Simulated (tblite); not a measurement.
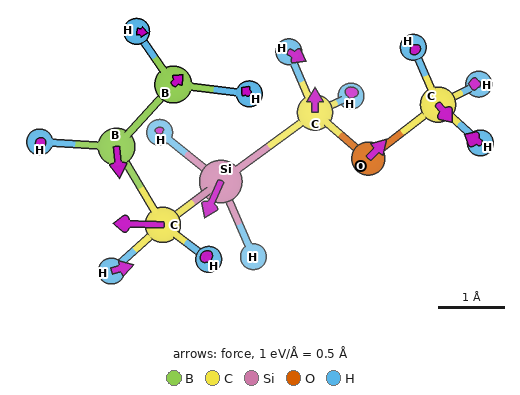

Starting geometry of C₃H₁₂B₂OSi with the computed forces as purple arrows. Style: ball-and-stick. Shown from a free direction.

Level of theory: GFN2-xTB geometry optimisation, gas phase in tblite. 

Is this structure relaxed? If not, where do the atoms go?

Answer. It isn't relaxed: the largest force vector, on a C atom, is 1.95 eV/Å. The final displacements have little in common with the starting forces (cosine between the two patterns 0.15). The energy falls by 14.7 kcal/mol in 123 geometry steps. The atom that moves furthest after the best rigid fit is an H atom (1.35 Å). By element the largest moves are H 1.35 Å, B 0.11 Å, O 0.11 Å, Si 0.09 Å, C 0.09 Å. Near-neighbour distances that change, for instance: C–Si 1.854 → 1.909 Å, B–C 1.612 → 1.569 Å, C–H 1.116 → 1.089 Å, B–B 1.653 → 1.627 Å. Bond angles that change, for instance: H–B–H 119.7° → 114.1°, Si–C–H 110.6° → 105.9°, B–C–H 108.1° → 112.8°. Among other motions, groups turn about B–B by about 90°. Cost: 1.5 s on 1 thread of Arm Neoverse N1, with other jobs on the host.
